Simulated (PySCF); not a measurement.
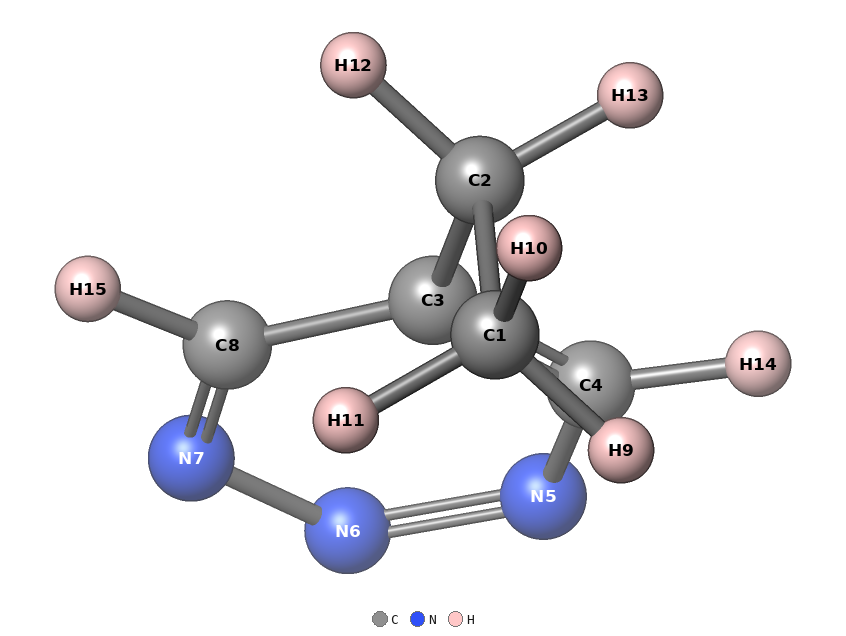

Distant atoms are faded towards the background colour. The geometry was computed by an optimisation with GFN2-xTB. No frequency run is at hand to confirm it as a minimum.

Question: What is the conformation of the ring C3–C4–N5–N6–N7–C8?

Answer: It is planar. The Cremer–Pople amplitude Q is 0.00 Å.

Question: Give the torsion angles round the ring, beginning with the bond from its second to its third atom.

Answer: 0°, 0°, 0°, 0°, 0°, 0°.

Timing: the TDDFT CAM-B3LYP/def2-SVPD run behind this (15 atoms in its input) took 36 s (wall time) on one thread (processor not recorded).
